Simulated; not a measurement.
H5N3Si

Input file:

```
crystal:
  periodic: [false, false, false]
  atoms:
    - { symbol: "N", position_ang: [0.3845, 0.2546, -2.7853] }
    - { symbol: "N", position_ang: [-0.5727, -0.2837, -2.7887] }
    - { symbol: Si, position_ang: [0.6651, -0.242, 0.8006] }
    - { symbol: "N", position_ang: [-0.8584, 0.5623, 0.798] }
    - { symbol: H, position_ang: [1.3753, 0.2872, -0.3635] }
    - { symbol: H, position_ang: [1.2866, 0.1252, 2.07] }
    - { symbol: H, position_ang: [0.5957, -1.7082, 0.6905] }
    - { symbol: H, position_ang: [-1.448, 0.4785, 1.6105] }
    - { symbol: H, position_ang: [-1.428, 0.5262, -0.0322] }
basis:
  gaussian: { orbitals: def2-SVP }
hamiltonian:
  xc: pbe0
  dispersion: d4
relax:
  f_tol: 0.02
  max_steps: 40
output:
  orbitals: {}
```

Run with:

```sh
dft run input.yaml --threads 2 --pin off --max-ram 3072MiB --backend cpu --events-out ev --progress --plain --runs-dir out
```

The fields are those of the run's last geometry, not of the input's.

At this geometry the atoms fall into two loosely joined parts.

Level of theory: RKS PBE0-D4/def2-SVP.

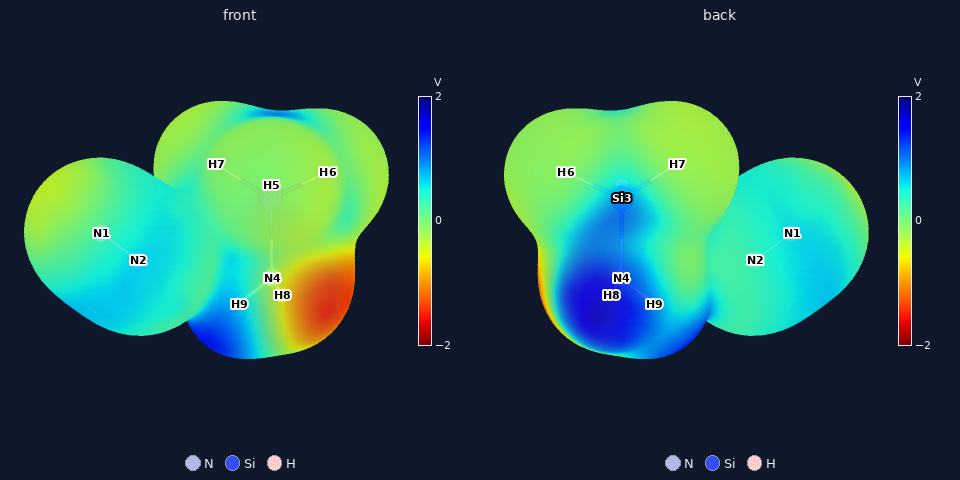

Figure 1. The molecular electrostatic potential painted on the density surface at 0.002 e/bohr³, seen from the front and from behind; the colour scale runs from red (negative) to blue (positive).

Describe the electrostatic potential map.

Answer. The most negative region (about −1.4 V, or −32 kcal/mol for a unit charge) lies over N4, the most positive (about +1.6 V, or +37 kcal/mol for a unit charge) over H8. N4 is a likely acceptor of a hydrogen bond.

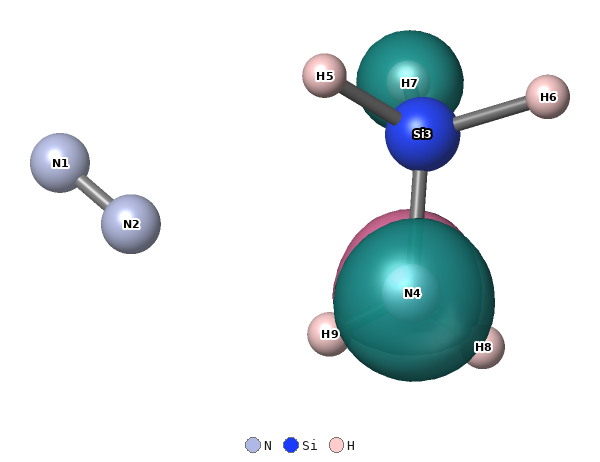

Figure 2. The HOMO at ±0.2 Å⁻³ᐟ² (teal and pink are the two phases), seen at a tilt.

Describe this orbital and give its energy.

Answer. It lies mainly on N4 (about 65 %) and H7 (about 10 %). Its energy is −7.14 eV.

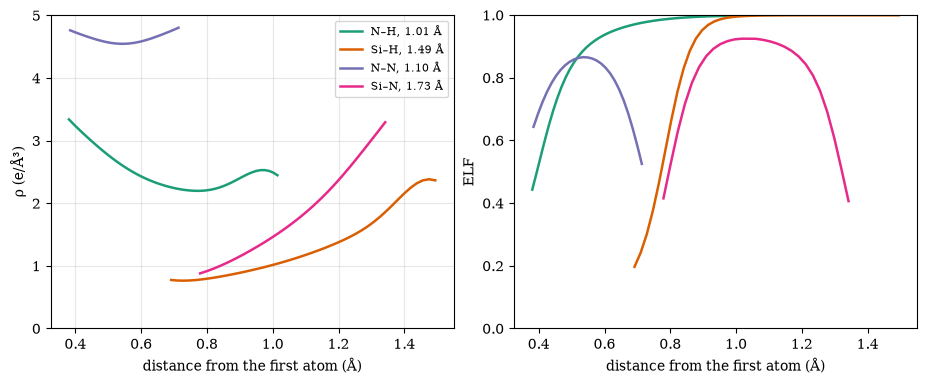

Figure 3. Total electron density and ELF along straight lines between neighbouring atoms. The curves leave out the atomic cores.

Compare the contacts.

Answer. N–H (1.01 Å): ρ at the midpoint is about 2.7 e/Å³; the ELF climbs to about 1 towards the hydrogen, as it does in any bond to H: an ordinary covalent bond to hydrogen.
Si–H (1.49 Å): ρ at the midpoint is about 0.77 e/Å³; the ELF climbs to about 1 towards the hydrogen.
N–N (1.10 Å): ρ at the midpoint is about 4.5 e/Å³; the ELF peaks at about 0.85 between the atoms; a multiple bond.
Si–N (1.73 Å): ρ is about 1.1 e/Å³ halfway; the ELF peaks at about 0.90 between the atoms (a polar covalent bond).

The PBE0-D4/def2-SVP relaxation behind this (9 atoms in its input) took 82 s of wall time on 2 threads of Arm Neoverse N1, with a peak memory of 0.16 GiB. The host was shared, so the time is rough. The program was a development build.
